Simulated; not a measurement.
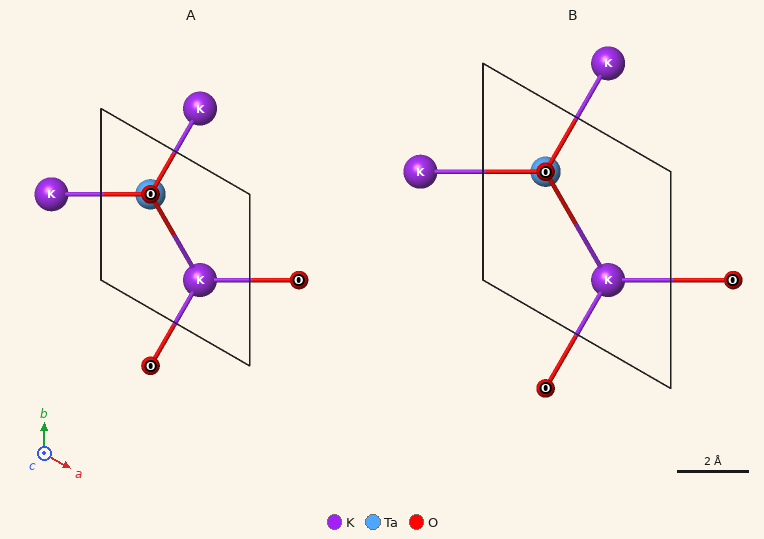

Two geometries of crystalline KTaO$_{2}$ (a generated structure, set up in P-6m2) (coarse preliminary run), drawn at one scale. One is the start of a relaxation, the other its converged end. A ball-and-stick model of the cell of the calculation, seen along the c axis.

Computed with DFT PBE, scalar-relativistic, plane waves, PAW. (plane-wave cutoff 420 eV; k-point mesh 6 × 6 × 4; occupations gaussian; smearing width 0.1 eV; no spin polarisation; cell and atoms relaxed; force threshold 0.04 eV/Å; at most 70 steps)

**Which one is relaxed?**

Structure B is the relaxed one. The largest moves relative to the cell, 0.039 Å, are those of O atoms. K and Ta stay in place. The volume changes by +92.4 %, with a = b 4.895 → 6.184 Å (+26.3 %), c 4.240 → 5.111 Å (+20.5 %). Near-neighbour distances that change, for instance: K–O 3.212 → 4.035 Å, K–Ta 2.826 → 3.570 Å, O–Ta 1.526 → 1.879 Å, O–O 1.188 → 1.354 Å. The space group stays P-6m2 (No. 187). The energy falls by 9.756 eV per cell of the calculation in 12 accepted moves (15 points after the start). The largest force component goes from 15 to 0.0047 eV/Å. The pressure goes from 73.10 to 0.03 GPa. The SCF was repeated 3 times at an unchanged geometry on a basis and grid sized afresh for the cell, which shifted the energy by 0.411 eV per cell of the calculation at most.

Limits of the set-up: the k-point mesh may be coarse for a cell with partly filled bands.

Time and hardware: the PBE cell relaxation behind this (4 atoms in its input) needed 3.5 min on one thread of Intel Xeon at 2.5 GHz (Skylake/Cascade Lake), with a peak memory of 0.44 GiB. The command was `dft run input.yaml --threads 1 --pin off --max-ram 2560MiB --backend cpu --events-out ev --progress --plain --runs-dir out`. The host was shared, so the time is rough. The program was a development build.
